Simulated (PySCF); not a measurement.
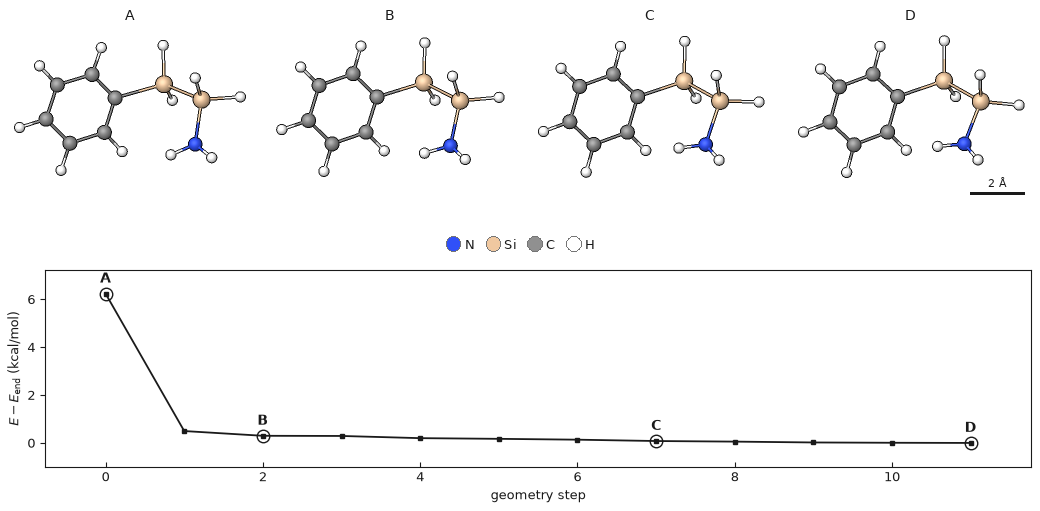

Frames of a relaxation of C6H11NSi2, marked on the history of the run. Style: ball-and-stick. Shown face on.

The start comes from GFN2-xTB. Its atoms were then displaced at random by about 0.01 Å.

All numbers below come from PySCF 2.14.0, density-fitted response routines, PBE0-D3(BJ)/def2-SVP geometry optimisation, gas phase. 

Q: Describe the path.

A: After 11 geometry steps the energy has fallen by 6.24 kcal/mol. An H atom moves most after the best rigid fit: 0.60 Å. Largest moves by element: H 0.60 Å, N 0.41 Å, C 0.20 Å, Si 0.15 Å. Near-neighbour distances that change, for instance: C–Si 1.940 → 1.884 Å, Si–Si 2.300 → 2.347 Å, H–Si 1.460 → 1.497 Å, N–Si 1.706 → 1.740 Å. Bond angles that change, for instance: Si–Si–H 115.6° → 110.2°, Si–Si–C 111.0° → 105.7°, Si–N–H 121.9° → 117.5°. The run took 4.2 min on 1 thread of Arm Neoverse V1, on a shared host. From step 0 to 2: H atoms move most (0.25 Å), energy −5.94 kcal/mol. From step 2 to 7: an H atom moves most (0.29 Å), energy −0.22 kcal/mol. From step 7 to 11: H atoms move most (0.15 Å), energy −0.08 kcal/mol.

```csv
step,"E − E(0), kcal/mol"
0,0.00
1,-5.74
2,-5.94
3,-5.94
4,-6.04
5,-6.06
6,-6.10
7,-6.16
8,-6.18
9,-6.22
10,-6.23
11,-6.24
```
